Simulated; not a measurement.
# Electrostatic potential of MoGe₂N₄ bilayer

MoGe₂N₄ bilayer between vacuum on both sides (r²SCAN-D4, 18 × 18 k-points in the plane). The curve is the electrostatic potential energy of an electron, averaged over planes parallel to the surface; zero is the valence edge.

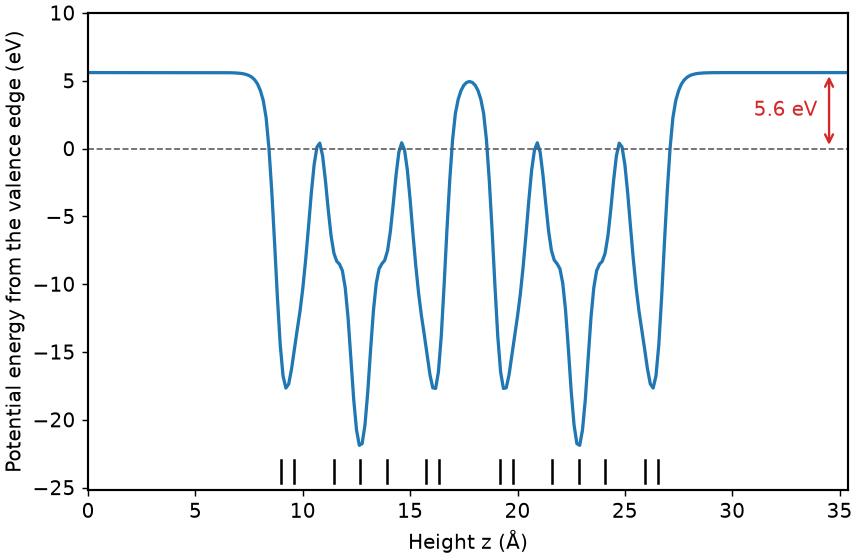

Away from the layers the potential is flat, and its height above the valence edge is the ionisation energy: 5.6 eV on both faces. The ticks at the foot mark the 14 atomic layers, 17.5 Å from the first to the last. Near the atoms the curve depends on how their cores are smoothed; only its flat parts count here. Whether such a sheet can be made isn't tested here.

Values given without a source come from calculations.

The run (SCF, bands and DOS, r2SCAN-D4, Ge2MoN4, 14 atoms, k-mesh 18×18×1, cutoff 500 eV) took 2.3 min on 4 threads of Arm Neoverse V1, shared host.
